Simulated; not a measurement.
# Site preference of In in place of Cd in amorphous Zn12Cd27Se39 (78 atoms), part 2 of 3

At which site of amorphous Zn12Cd27Se39 (78 atoms) does In in place of Cd cost least, and what about the site decides it?

Kohn-Sham DFT, PBE, PAW (set soft_2), plane waves.

The cell: 12 Zn, 27 Cd and 39 Se. The quench rate of 50 K/ps is orders of magnitude faster than experiment. The starting topology of bonds comes from the classical model. Sampling is at Γ alone, for a cell whose shortest periodic width is 13 Å.

So far. Step 2 (Single point at the start): The r.m.s. force at the start is 0.37 eV/Å. Step 3 (Relaxation): The relaxation converged after 29 steps, 7.90 eV below its start, with a largest force component of 0.029 eV/Å.

### 4. Single point at the relaxed geometry

One more single point at the end of the walk gives the fuller output and checks the residual forces.

Contents of input.yaml:

```yaml
crystal:
  lattice:
    - [12.7745, 0.0, 0.0]
    - [0.0, 12.7745, 0.0]
    - [0.0, 0.0, 12.7745]
  atoms:
    - { symbol: Zn, position: [0.70776, 0.69817, 0.38714] }
    - { symbol: Zn, position: [0.52583, 0.3538, 0.86475] }
    - { symbol: Zn, position: [0.7483, 0.08854, 0.79263] }
    - { symbol: Zn, position: [0.54268, 0.13729, 0.27832] }
    - { symbol: Zn, position: [0.22333, 0.45288, 0.62938] }
    - { symbol: Zn, position: [0.01501, 0.31114, 0.88053] }
    [... 66 atom lines left out ...]
    - { symbol: Se, position: [0.12575, 0.4571, 0.80043] }
    - { symbol: Se, position: [0.67195, 0.53969, 0.49663] }
    - { symbol: Se, position: [0.62608, 0.5222, 0.89205] }
    - { symbol: Se, position: [0.15122, 0.69257, 0.43166] }
    - { symbol: Se, position: [0.02631, 0.91662, 0.19119] }
    - { symbol: Se, position: [0.07905, 0.80633, 0.95326] }
kpoints:
  mp_grid: { grid: [1, 1, 1] }
hamiltonian:
  xc: pbe
scf:
  occupations: { method: gaussian, width: 0.05 }
output:
  forces: true
  stress: true
  populations: true
  dos:
    method: { smearing: { sigma: 0.1 } }
    de: 0.1
    projected: { site_lists: { Cd: [Cd], Se: [Se], Zn: [Zn] } }
  eigenvalues: true
  write_density: true
  write_potential: true
  volumetric_format: npy
```

The run is started by

```
$ dft run input.yaml --threads 4 --pin off --max-ram 8192MiB --backend cpu --events-out ev --progress --plain --runs-dir out
```

Numbers of over 12 decimals in the logs are rounded to 6 here.

Output:

```text
[...]
Crystal: 78 atoms, lattice volume = 2084.643 Å³
Basis set: ecut = 420 eV, 40651 PW (Γ), exchange–correlation on 180×180×180 points (8 copies of the dense FFT grid, shifted against one another)
Bands: 785, of which v1, the nominal top of the filled ones, is band 654 counted from 1 (653 counted from 0)
Symmetry: 1 space group operations
[...]
k-points: 1
[...]
SCF iter   1: F=—  HF=-476028.592581 eV  |F-HF|=—  |Δ(HF+E_count)|=         —  Δρ=1.58e-3  dr2=1.46e-1  ethr=1.77e-3  ⟨swp⟩=5.0  Hψ=2523  notcnv=0  defer=67
[...]
SCF iter  10: F=-476028.588627 eV  HF=-476028.588627 eV  |F-HF|=2.79e-8  |Δ(HF+E_count)|=   1.41e-7  Δρ=1.75e-6  dr2=6.82e-8  ethr=7.65e-12  ⟨swp⟩=15.0  Hψ=6970  notcnv=0
SCF 1 converged in 10 iterations: F = -476028.588627 eV  dr2 = 6.82e-8
[...]
SCF converged after 10 iterations
Free energy (F): -476028.588627 eV
[...]
Internal energy: -476028.588627 eV  (E = F + TS)
E sigma→0 (E₀):  -476028.588627 eV
Fermi energy:    8.034093 eV
[...]
--- Forces (eV/Å), atoms counted from 1 ---
  atom   1  Zn     0.00016651    -0.00267104     0.00442741
  atom   2  Zn    -0.00917485    -0.00102062    -0.00087857
  atom   3  Zn     0.00118887     0.00117161    -0.00413941
  atom   4  Zn     0.00027925     0.00408406    -0.00030148
  atom   5  Zn     0.00790787     0.00521123     0.00168018
  atom   6  Zn     0.00310694     0.00187133     0.00459681
  atom   7  Zn    -0.00234408     0.00042784     0.00052170
  atom   8  Zn     0.00138534    -0.00541208    -0.00512455
  atom   9  Zn    -0.00631748    -0.00188436     0.00278700
  atom  10  Zn     0.00013367    -0.00469851     0.00448532
  atom  11  Zn    -0.00209414     0.00325120     0.00157909
  atom  12  Zn     0.00903440     0.00391079    -0.00735492
  atom  13  Cd     0.00573515    -0.00212752     0.00194334
  atom  14  Cd     0.00377239     0.00528447    -0.00069002
[...]
atom  77  Se     0.00840134    -0.00728614     0.00144398
  atom  78  Se     0.00293637    -0.00067830     0.00290956
  max |Σ_I F_I| component: 3.93e-5 eV/Å
--- Stress (GPa, compression-positive) ---
        1.223023      -1.004876       0.033513
       -1.004876       0.643502      -0.369526
        0.033513      -0.369526       1.311576
  P = ⅓ Tr σ = 1.0594 GPa (10.594 kbar)
--- Band table (eV) ---
[...]
--- Löwdin populations: 78 sites ---
  site symbol       q [e]
     0     Zn     10.8089
     1     Zn     10.7923
     2     Zn     10.7981
[...]
77     Se     16.9429
  spilling = 0.006055 (of n_electrons = 1308.000000)
```

Wall time 97 s (4 threads of Arm Neoverse V1, shared host); peak memory 4 GiB.

Numbers from this run:

```yaml
free_energy: -476028.5886 eV
free_energy_per_atom: -6102.9306 eV/atom
scf_cycles: 10
pressure: 1.059 GPa
r_m_s_force_component: 0.00519 eV/Å
longest_force: 0.03067 eV/Å
fermi_energy: 8.034 eV
spacing_of_highest_filled_and_lowest_empty_level: 0.6494 eV
spilling_of_the_projection: 0.006055
```

States in the cell by windows of 1 eV, zero at the Fermi level; the larger projections on atomic orbitals stand beside the total:

| from (eV) | to (eV) | total | Cd d | Se p | Zn d | Cd s | Se s |
| --- | --- | --- | --- | --- | --- | --- | --- |
| -18 | -15 | 0.0 | 0.0 | 0.0 | 0.0 | 0.0 | 0.0 |
| -15 | -14 | 4.0 | 0.0 | 0.2 | 0.0 | 0.1 | 3.5 |
| -14 | -13 | 30.8 | 0.9 | 0.2 | 0.2 | 2.0 | 26.0 |
| -13 | -12 | 43.2 | 2.0 | 0.5 | 0.5 | 1.2 | 38.4 |
| -12 | -10 | 0.0 | 0.0 | 0.0 | 0.0 | 0.0 | 0.0 |
| -10 | -9 | 17.1 | 16.5 | 0.4 | 0.0 | 0.1 | 0.1 |
| -9 | -8 | 252.5 | 243.3 | 5.3 | 0.9 | 0.5 | 2.1 |
| -8 | -7 | 70.1 | 1.0 | 2.4 | 65.9 | 0.2 | 0.4 |
| -7 | -6 | 50.3 | 0.4 | 1.2 | 48.1 | 0.2 | 0.4 |
| -6 | -5 | 25.9 | 0.7 | 15.4 | 0.9 | 4.7 | 0.7 |
| -5 | -4 | 40.6 | 1.0 | 26.1 | 0.9 | 8.1 | 1.4 |
| -4 | -3 | 38.1 | 0.8 | 30.1 | 0.6 | 3.5 | 1.0 |
| -3 | -2 | 61.8 | 1.4 | 54.6 | 0.9 | 1.5 | 0.4 |
| -2 | -1 | 56.5 | 1.3 | 50.4 | 0.8 | 1.1 | 0.4 |
| -1 | 0 | 11.0 | 0.2 | 8.8 | 0.1 | 1.0 | 0.2 |
| 0 | 1 | 7.6 | 0.0 | 3.7 | 0.0 | 2.2 | 0.5 |
| 1 | 2 | 25.5 | 0.1 | 7.6 | 0.0 | 9.3 | 0.9 |
| 2 | 3 | 36.8 | 0.1 | 9.6 | 0.0 | 9.4 | 0.9 |
| 3 | 4 | 40.2 | 0.1 | 5.9 | 0.0 | 4.1 | 0.3 |
| 4 | 5 | 43.1 | 0.0 | 3.0 | 0.0 | 1.6 | 0.1 |

The stored curve holds about 702 of the 1308 electrons; the rest, give or take the few that broadening carries across the Fermi level, lie in deeper levels below its range.

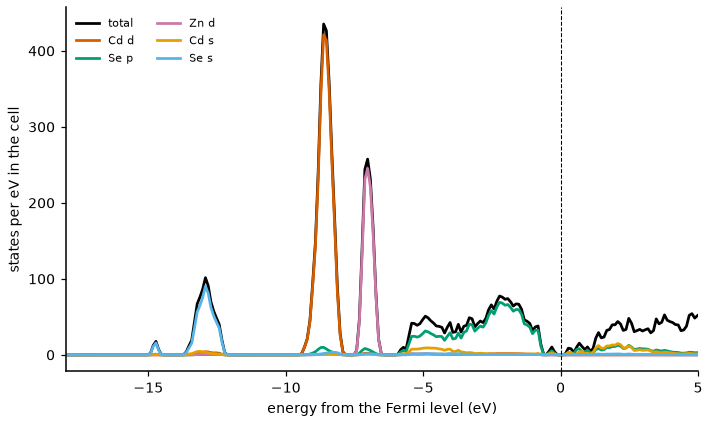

Total and projected density of states, with the broadening of the input.

The levels nearest the highest filled one (over half full), pooled over k-points and spins:

| level less the highest filled one (eV) | occupation |
| --- | --- |
| -0.634 | 2 |
| -0.579 | 2 |
| -0.523 | 2 |
| -0.493 | 2 |
| -0.471 | 2 |
| 0 | 2 |
| 0.649 | 0 |
| 0.949 | 0 |
| 1.07 | 0 |
| 1.30 | 0 |
| 1.58 | 0 |
| 1.67 | 0 |

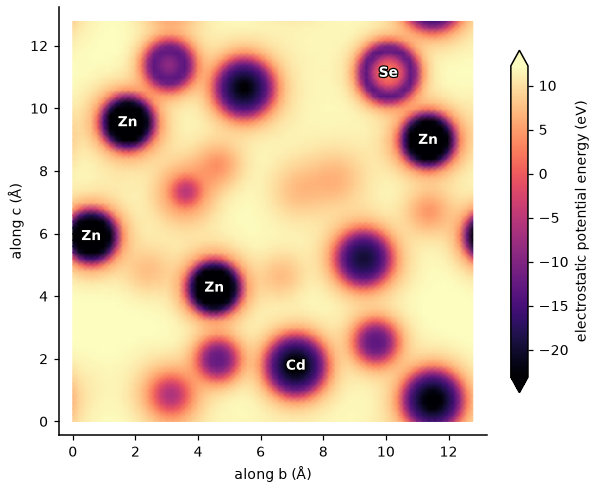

Electrostatic potential energy in the bc plane at fractional x = 0.532, with atoms of Zn and Cd and Se within 0.2 Å of it. With pseudopotentials it is smooth inside the atoms' cores, unlike the true potential. The map starts off the cell's origin, so that atoms lie inside it.

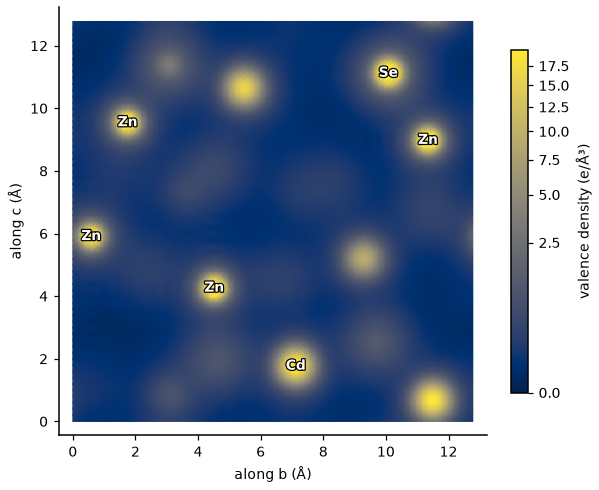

Valence density in the bc plane at fractional x = 0.532, with atoms of Zn and Cd and Se within 0.2 Å of it. It is the smooth field of the valence electrons, not physical close to the nuclei. The map starts off the cell's origin, so that atoms lie inside it. The colour scale is stretched toward low values.

The highest filled and lowest empty levels differ by 0.649 eV (at Γ alone); a semilocal functional tends to put such gaps too low. In a disordered cell it changes from sample to sample, and tail or defect levels can set it. The largest share in the top eV of filled states is Se p (89 % of the projected weight), and in the lowest eV of empty states Se p (52 % of the projected weight).

### 5. In on a site of Cd, site Cd38

The site has 2 bonded neighbours (Se2) at 2.64 Å on average, by cutoffs that count no bonds between two metal atoms or like ions. The change is made in the relaxed cell and the atoms are relaxed again.

Contents of input.yaml:

```yaml
crystal:
  lattice:
    - [12.7745, 0.0, 0.0]
    - [0.0, 12.7745, 0.0]
    - [0.0, 0.0, 12.7745]
  atoms:
    [... atom lines 1 to 34 left out ...]
    - { symbol: Cd, position: [0.2775, 0.86814, 0.98195] }
    - { symbol: Cd, position: [0.01226, 0.79065, 0.55647] }
    - { symbol: Cd, position: [0.24585, 0.51429, 0.96148] }
    - { symbol: In, position: [0.29109, 0.93194, 0.58578] }
    - { symbol: Cd, position: [0.54758, 0.55765, 0.6703] }
    - { symbol: Se, position: [0.77698, 0.69681, 0.20204] }
    - { symbol: Se, position: [0.82242, 0.82882, 0.48564] }
    [... atom lines 42 to 78 left out ...]
kpoints:
  mp_grid: { grid: [1, 1, 1] }
hamiltonian:
  xc: pbe
scf:
  occupations: { method: gaussian, width: 0.05 }
output:
  forces: true
  eigenvalues: true
relax:
  f_tol: 0.05
  max_steps: 90
```

Output:

```text
[...]
Crystal: 78 atoms, lattice volume = 2084.643 Å³
Basis set: ecut = 420 eV, 40651 PW (Γ), exchange–correlation on 180×180×180 points (8 copies of the dense FFT grid, shifted against one another)
Bands: 781, of which v1, the nominal top of the filled ones, is band 651 counted from 1 (650 counted from 0)
Symmetry: 1 space group operations
[...]
k-points: 1
[...]
SCF iter   1: F=—  HF=-473371.389685 eV  |F-HF|=—  |Δ(HF+E_count)|=         —  Δρ=1.80e-3  dr2=2.77e-1  ethr=1.77e-3  ⟨swp⟩=5.0  Hψ=2526  notcnv=0  defer=60
[...]
SCF iter  11: F=-473371.363116 eV  HF=-473371.363162 eV  |F-HF|=4.60e-5  |Δ(HF+E_count)|=   2.17e-5  Δρ=3.28e-5  dr2=6.00e-5  ethr=4.80e-9  ⟨swp⟩=9.0  Hψ=3516  notcnv=0
SCF 1 converged in 11 iterations: F = -473371.363116 eV  dr2 = 6.00e-5
[...]
relax step   1: F+E_penalty+E_count = -473371.36311603 eV  Δ(F+E_penalty+E_count) = +0.000e0 eV  max|allowed force component| = 6.316e-1 eV/Å  Δτ_max = 0.0000 Å  (11 SCF iters, dr2 threshold 6.25e-5 eV, accepted)
[...]
relax step   2: F+E_penalty+E_count = -473371.49999672 eV  Δ(F+E_penalty+E_count) = -1.369e-1 eV  max|allowed force component| = 3.174e-1 eV/Å  Δτ_max = 0.1942 Å  (12 SCF iters, dr2 threshold 2.49e-5 eV, accepted)
[...]
relax step   3: F+E_penalty+E_count = -473371.53552361 eV  Δ(F+E_penalty+E_count) = -3.553e-2 eV  max|allowed force component| = 1.288e-1 eV/Å  Δτ_max = 0.0871 Å  (10 SCF iters, dr2 threshold 6.30e-6 eV, accepted)
relax step   4: F+E_penalty+E_count = -473371.54603177 eV  Δ(F+E_penalty+E_count) = -1.051e-2 eV  max|allowed force component| = 4.217e-2 eV/Å  Δτ_max = 0.0353 Å  (10 SCF iters, dr2 threshold 2.73e-6 eV, accepted)
relax step   5: F+E_penalty+E_count = -473371.54603361 eV  Δ(F+E_penalty+E_count) = -1.842e-6 eV  max|allowed force component| = 4.232e-2 eV/Å  Δτ_max = 0.0000 Å  (7 SCF iters, accepted)
[...]
relax step   6: F+E_penalty+E_count = -473371.55291456 eV  Δ(F+E_penalty+E_count) = -6.881e-3 eV  max|allowed force component| = 3.483e-2 eV/Å  Δτ_max = 0.0560 Å  (13 SCF iters, accepted)
SCF converged after 13 iterations
Free energy (F): -473371.552915 eV
[...]
Internal energy: -473371.524705 eV  (E = F + TS)
E sigma→0 (E₀):  -473371.538810 eV
Entropy (-TS):   -0.028209 eV (-0.362 meV/atom)
Fermi energy:    8.259119 eV
[...]
--- Forces (eV/Å), atoms counted from 1 ---
  atom   1  Zn    -0.00699768     0.00676818     0.00743410
  atom   2  Zn    -0.00376015     0.00823511     0.00154597
  atom   3  Zn    -0.00080310    -0.00912670    -0.01955323
  atom   4  Zn     0.01712990     0.00842338     0.00302017
  atom   5  Zn     0.02014922     0.00519381     0.00101120
  atom   6  Zn    -0.00809428    -0.00655824    -0.00153592
  atom   7  Zn     0.00156797     0.00892854     0.01588919
  atom   8  Zn     0.00390232     0.00210864    -0.00848748
  atom   9  Zn    -0.00359699     0.00902361    -0.01195202
  atom  10  Zn    -0.00731572     0.00251730    -0.00675564
  atom  11  Zn     0.00526378    -0.00638914     0.00059869
  atom  12  Zn    -0.00754086     0.00564914    -0.01511068
  atom  13  Cd    -0.00603245     0.00276175     0.00738501
  atom  14  Cd    -0.01234080    -0.01229504     0.01254997
[...]
atom  77  Se     0.01172117    -0.01920700     0.00417429
  atom  78  Se     0.00754698    -0.00225481     0.01944356
  max |Σ_I F_I| component: 2.28e-5 eV/Å
--- Band table (eV) ---
[...]
--- Relaxed structure (6 steps of the walk, 6 accepted, 0 SCFs on fresh bases) ---
  F+E_penalty+E_count = -473371.55291456 eV   max|allowed force component| = 3.483e-2 eV/Å
  atoms:
    - { symbol: Zn, position: [0.709207, 0.699634, 0.386622] }
    - { symbol: Zn, position: [0.524956, 0.356092, 0.862270] }
    - { symbol: Zn, position: [0.748041, 0.089350, 0.792900] }
    - { symbol: Zn, position: [0.543757, 0.138172, 0.275660] }
[...]
- { symbol: Se, position: [0.078526, 0.806954, 0.952545] }
```

The job ended after 7.7 min (4 threads; peak memory 4.1 GiB).

The relaxation converged after 6 steps, 0.190 eV below its start, with a largest force component of 0.035 eV/Å.

The surroundings of the In atom, after relaxation, nearest first, numbered as they follow in the input and with coordinates relative to it.

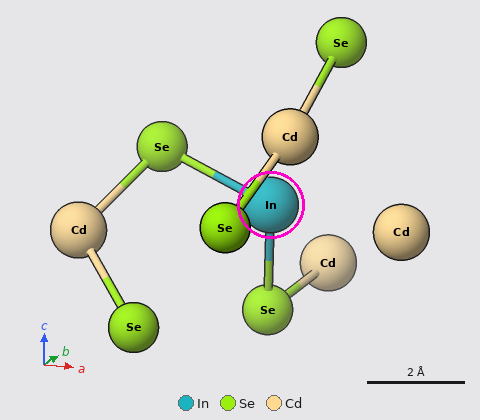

The atoms of the table, within 4.1 Å (arrows a, b, c point along x, y, z); some may hide others; the central atom is ringed.

| atom | x | y | z | distance (Å) | bonds |
| --- | --- | --- | --- | --- | --- |
| In38 | 0.00 | 0.00 | 0.00 | 0.00 | 2 |
| Se42 | -0.36 | 0.72 | -2.45 | 2.58 | 3 |
| Se72 | -2.53 | 0.25 | 0.94 | 2.71 | 4 |
| Cd27 | 1.14 | -1.70 | 1.98 | 2.85 | 4 |
| Cd24 | 3.11 | -0.45 | -0.17 | 3.15 | 3 |
| Se67 | 1.23 | 0.84 | 3.39 | 3.71 | 4 |
| Cd16 | -0.10 | 3.37 | -2.07 | 3.96 | 4 |
| Cd36 | -3.55 | -1.81 | -0.45 | 4.01 | 4 |
| Se76 | -1.80 | -3.06 | -2.06 | 4.11 | 4 |
| Se47 | 0.65 | -4.04 | 0.56 | 4.13 | 4 |

The column of bonds counts only the pairs Se-Se within 2.71 Å, Se-Cd within 3.33 Å, Se-Zn within 3.02 Å, Se-In within 3.12 Å; other neighbours, such as metal atoms beside each other in a compound, aren't counted, and periodic images can show an atom twice.

The largest move is 0.27 Å, by Cd24.

### 6. In on a site of Cd, site Cd18

The site has 5 bonded neighbours (Se5) at 2.83 Å on average. 

Input and log are left out; they have the form of those shown for this kind of step.

It took 4.6 min on 4 threads of Arm Neoverse V1, shared host; peak memory 4.1 GiB.

The relaxation converged after 3 steps, 0.0616 eV below its start, with a largest force component of 0.033 eV/Å.

### 7. In on a site of Cd, site Cd20

The site has 4 bonded neighbours (Se4) at 2.75 Å on average. 

Input and log are left out; they have the form of those shown for this kind of step.

Wall time 18 min (4 threads of Arm Neoverse V1, shared host); peak memory 4.1 GiB; 72 min of CPU time.

The relaxation converged after 11 steps, 0.133 eV below its start, with a largest force component of 0.044 eV/Å.

The surroundings of the In atom, after relaxation, nearest first, numbered as they follow in the input and with coordinates relative to it.

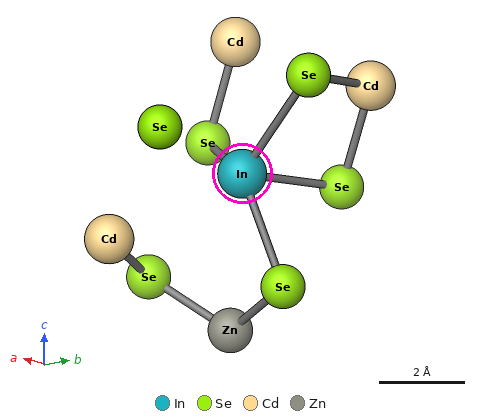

The atoms of the table, within 4.0 Å (arrows a, b, c point along x, y, z); some may hide others; the central atom is ringed.

| atom | x | y | z | distance (Å) | bonds |
| --- | --- | --- | --- | --- | --- |
| In20 | 0.00 | 0.00 | 0.00 | 0.00 | 4 |
| Se58 | -0.48 | 0.85 | -2.75 | 2.91 | 4 |
| Se54 | -2.89 | 0.71 | 0.05 | 2.98 | 4 |
| Se77 | -1.61 | -2.29 | 1.28 | 3.08 | 4 |
| Se65 | 0.52 | 2.40 | 2.00 | 3.16 | 4 |
| Cd35 | 1.80 | -2.58 | -1.54 | 3.50 | 4 |
| Se56 | 3.56 | 0.33 | 0.53 | 3.62 | 3 |
| Cd26 | -1.01 | -1.00 | 3.45 | 3.74 | 3 |
| Cd28 | -2.16 | 2.16 | 2.19 | 3.76 | 4 |
| Zn12 | -1.44 | -1.49 | -3.36 | 3.95 | 4 |
| Se78 | -0.72 | -3.37 | -1.95 | 3.96 | 3 |

The column of bonds counts only the pairs Se-Se within 2.71 Å, Se-Cd within 3.27 Å, Se-Zn within 2.98 Å, Se-In within 3.43 Å; other neighbours, such as metal atoms beside each other in a compound, aren't counted, and periodic images can show an atom twice.

The largest move is 0.75 Å, by In20.

### 8. In on a site of Cd, site Cd27

The site has 4 bonded neighbours (Se4) at 2.84 Å on average. 

Input and log are left out; they have the form of those shown for this kind of step.

The job ended after 21 min (4 threads of Arm Neoverse V1, shared host; peak memory 4.1 GiB).

The relaxation converged after 14 steps, 0.307 eV below its start, with a largest force component of 0.023 eV/Å.

Local excerpt of 11 atoms (numbers count through the whole input) about the In atom, after relaxation; x, y, z are measured from there.

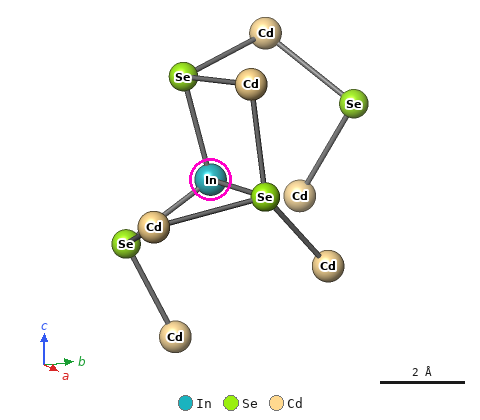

The atoms of the table, within 4.0 Å (arrows a, b, c point along x, y, z); some may hide others; the central atom is ringed.

| atom | x | y | z | distance (Å) | bonds |
| --- | --- | --- | --- | --- | --- |
| In27 | 0.00 | 0.00 | 0.00 | 0.00 | 3 |
| Se47 | 0.20 | -2.26 | -1.35 | 2.64 | 4 |
| Se60 | 0.13 | -0.75 | 2.59 | 2.70 | 5 |
| Cd38 | -0.68 | 2.57 | -0.72 | 2.76 | 3 |
| Se46 | 2.95 | 0.22 | 0.12 | 2.96 | 5 |
| Cd24 | 2.41 | 2.05 | -1.81 | 3.65 | 3 |
| Cd39 | 2.75 | -2.57 | -0.44 | 3.79 | 5 |
| Cd35 | -0.81 | 1.74 | 3.28 | 3.80 | 4 |
| Cd21 | 0.31 | -1.03 | -3.69 | 3.85 | 4 |
| Se67 | 0.57 | 3.45 | 1.69 | 3.89 | 4 |
| Cd14 | 2.77 | -0.07 | 2.85 | 3.97 | 4 |

The column of bonds counts only the pairs Se-Se within 2.71 Å, Se-Cd within 3.33 Å, Se-Zn within 3.02 Å, Se-In within 3.07 Å; other neighbours, such as metal atoms beside each other in a compound, aren't counted, and periodic images can show an atom twice.

The largest move is 0.88 Å, by In27.

[end of part 2 of 3]

[Logs are printed without paths, hosts, clocks, repeated set-up lines and the standing remarks that a program may print on its own settings, such as how far it seeks lower states.]

[Hosts, paths, dates, database ids (printed as entryN), source tags and the programs' standing remarks are cut or masked in the printed files.]
